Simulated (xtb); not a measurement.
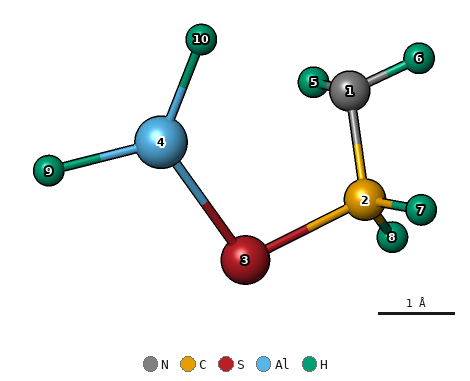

Fig. 1: The structure as given in the input (ball-and-stick view, seen at a tilt; atoms are numbered from 1 in the order of the input). Sticks mark near contacts. Bond lengths as drawn: Al–H 1.54 to 1.55 Å, Al–S 2.15 Å, C–H 1.09 to 1.10 Å, C–N 1.46 Å, C–S 1.83 Å and H–N 1.02 Å.

## CH$_{6}$AlNS: frequency calculation (part 1 of 2)

The run: frequency calculation of CH$_{6}$AlNS, SMILES NC[S][AlH2]. Method and program: GFN1-xTB, ALPB solvent hexane (xtb 6.7.1).

The geometry was optimised with GFN1-xTB/ALPB(hexane).

### Input file (input.xyz)
```
10

N      0.875601     0.692568     0.536788
C     -0.479915     0.468850     1.028961
S     -1.215947    -0.990072     0.213557
Al    -0.253092    -1.077012    -1.702351
H      1.477932    -0.009791     0.957211
H      1.191632     1.590554     0.889732
H     -1.079922     1.356618     0.820395
H     -0.487781     0.283318     2.109407
H     -0.537320    -2.385239    -2.479085
H      0.592014     0.019106    -2.371716
```

### File detailed.inp
```
$chrg 0
$spin 0
$end
```

Run as:
```bash
xtb input.xyz --hess --alpb hexane --gfn1 --input detailed.inp > out.txt
```

### What the program printed
```
* xtb version 6.7.1
   ID    Z sym.   atoms
    1    7 N      1
    2    6 C      2
    3   16 S      3
    4   13 Al     4
    5    1 H      5-10

           -------------------------------------------------
          |                Calculation Setup                |
           -------------------------------------------------

          program call               : xtb input.xyz --hess --alpb hexane --gfn1 --input detailed.inp
          coordinate file            : input.xyz
          omp threads                :                     1

########################################################################
[WARNING] Please study the warnings concerning your input carefully
-1- prog_main_parseArguments: The use of '--gfn1' is discouraged, please use '--gfn 1' next time
########################################################################

           -------------------------------------------------
          |                 G F N 1 - x T B                 |
           -------------------------------------------------

      * Hamiltonian:
        H0-scaling (s, p, d)           1.850000    2.250000    2.000000
        zeta-weighting                 0.000000
      * Dispersion:
        s8                             2.400000
        a1                             0.630000
        a2                             5.000000
        s9                             0.000000
      * Repulsion:
        kExp                           1.500000
        rExp                           1.000000
      * Coulomb:
        alpha                          2.000000
        third order                    atomic
        anisotropic                    false
      * Halogen bond correction:
        rad-scale                      1.300000
        damping                        0.440000

      * Solvation model:               ALPB
        Solvent                        hexane
        Parameter file                 internal GFN1-xTB/ALPB
        Dielectric constant                1.8800E+00
        Reference state                gsolv [1 M gas/solution]
        Free energy shift                  4.1595E-03 Eh       2.6101E+00 kcal/mol
        Temperature                        2.9815E+02 K
        Density                            6.6000E-01 kg/L
        Solvent mass                       8.6180E+01 g/mol
        Interaction kernel             P16
        Born radius scaling (c1)           1.4775E+00
        Born radii integrator          GBOBC
        Born offset                        0.0000E+00 a0       0.0000E+00 AA
        H-bond correction              false
        Ion screening                  false
        Surface tension                    1.0000E-05 Eh       1.5569E+01 dyn/cm
        Grid points                               230 per atom

          ...................................................
          :                      SETUP                      :
          :.................................................:
          :  # basis functions                  40          :
          :  # atomic orbitals                  38          :
          :  # shells                           22          :
          :  # electrons                        24          :
          :  # halogen bonds                     0          :
          :  max. iterations                   250          :
          :  Hamiltonian                  GFN1-xTB          :
          :  restarted?                      false          :
          :  GBSA solvation                   true          :
          :  PC potential                    false          :
          :  electronic temp.          300.0000000     K    :
          :  accuracy                    1.0000000          :
          :  -> integral cutoff          0.2500000E+02      :
          :  -> integral neglect         0.1000000E-07      :
          :  -> SCF convergence          0.1000000E-05 Eh   :
          :  -> wf. convergence          0.2000000E-04 e    :
          :  Broyden damping             0.4000000          :
          :  net charge                          0          :
          :  unpaired electrons                  0          :
          ...................................................

 iter      E             dE          RMSdq      gap      omega  full diag
   1    -13.6375148 -0.136375E+02  0.587E+00    4.53       0.0  T
   2    -13.6781489 -0.406341E-01  0.353E+00    5.62       1.0  T
   3    -13.6783233 -0.174411E-03  0.890E-01    5.52       1.0  T
   4    -13.6799414 -0.161811E-02  0.190E-01    5.71       1.0  T
   5    -13.6801090 -0.167545E-03  0.356E-02    5.66       1.0  T
   6    -13.6801130 -0.403045E-05  0.395E-03    5.66       8.0  T
   7    -13.6801131 -0.470627E-07  0.605E-04    5.66      52.3  T
   8    -13.6801131 -0.144641E-08  0.126E-04    5.66     250.8  T
   9    -13.6801131 -0.162119E-09  0.315E-05    5.66    1005.0  T

   *** convergence criteria satisfied after 9 iterations ***

         #    Occupation            Energy/Eh            Energy/eV
      -------------------------------------------------------------
         1        2.0000           -0.8505046             -23.1434
       ...           ...                  ...                  ...
         6        2.0000           -0.5204236             -14.1614
         7        2.0000           -0.5152311             -14.0202
         8        2.0000           -0.4880174             -13.2796
         9        2.0000           -0.4378529             -11.9146
        10        2.0000           -0.4234338             -11.5222
        11        2.0000           -0.4197942             -11.4232
        12        2.0000           -0.4037593             -10.9869 (HOMO)
        13                         -0.1957631              -5.3270 (LUMO)
        14                         -0.1833737              -4.9899
        15                         -0.1227078              -3.3390
        16                         -0.1157306              -3.1492
        17                         -0.1102987              -3.0014
       ...                                ...                  ...
        38                          1.1769197              32.0256
      -------------------------------------------------------------
                  HL-Gap            0.2079963 Eh            5.6599 eV
             Fermi-level           -0.2997612 Eh           -8.1569 eV

 SCC (total)                   0 d,  0 h,  0 min,  0.007 sec
 SCC setup                      ...        0 min,  0.000 sec (  2.779%)
 Dispersion                     ...        0 min,  0.000 sec (  0.368%)
 classical contributions        ...        0 min,  0.000 sec (  0.119%)
 integral evaluation            ...        0 min,  0.002 sec ( 25.248%)
 iterations                     ...        0 min,  0.002 sec ( 24.788%)
 molecular gradient             ...        0 min,  0.003 sec ( 45.623%)
 printout                       ...        0 min,  0.000 sec (  1.002%)

         :::::::::::::::::::::::::::::::::::::::::::::::::::::
         ::                     SUMMARY                     ::
         :::::::::::::::::::::::::::::::::::::::::::::::::::::
         :: total energy             -13.578568835758 Eh    ::
         :: total w/o Gsasa/hb       -13.572522257038 Eh    ::
         :: gradient norm              0.000086091263 Eh/a0 ::
         :: HOMO-LUMO gap              5.659866218065 eV    ::
         ::.................................................::
         :: SCC energy               -13.680113062458 Eh    ::
         :: -> electrostatic           0.026141219276 Eh    ::
         :: -> Gsolv                  -0.008422693360 Eh    ::
         ::    -> Gelec               -0.002376114640 Eh    ::
         ::    -> Gsasa               -0.010206067424 Eh    ::
         ::    -> Ghb                  0.000000000000 Eh    ::
         ::    -> Gshift               0.004159488704 Eh    ::
         :: repulsion energy           0.104891743478 Eh    ::
         :: dispersion energy         -0.003347516778 Eh    ::
         :: halogen bond corr.         0.000000000000 Eh    ::
         :: add. restraining           0.000000000000 Eh    ::
         :: total charge               0.000000000000 e     ::
         :::::::::::::::::::::::::::::::::::::::::::::::::::::

           -------------------------------------------------
          |                Numerical Hessian                |
           -------------------------------------------------
step length          :   0.00500
SCC accuracy         :   0.30000
Hessian scale factor :   1.00000
frozen atoms in %    :   0.00000    0
RMS gradient         :   0.00009
estimated CPU  time      0.01 min

writing file <hessian>.

 projected vibrational frequencies (cm⁻¹)
eigval :       -0.00    -0.00     0.00     0.00     0.00     0.00
eigval :       -9.89   100.22   175.33   227.88   364.82   490.61
eigval :      512.80   540.86   725.94   768.40   871.78   998.86
eigval :     1053.30  1116.45  1252.36  1308.25  1456.58  1556.82
eigval :     1696.15  1717.35  2971.89  3034.37  3397.60  3464.19
           -------------------------------------------------
          |                Property Printout                |
           -------------------------------------------------

    * Orbital Energies and Occupations
```

Run time: the xtb run behind this (10 atoms in its input) took 0.39 s of wall time on one thread of Intel Xeon 6975P-C (Granite Rapids). The host was shared with other jobs, which can slow a run.
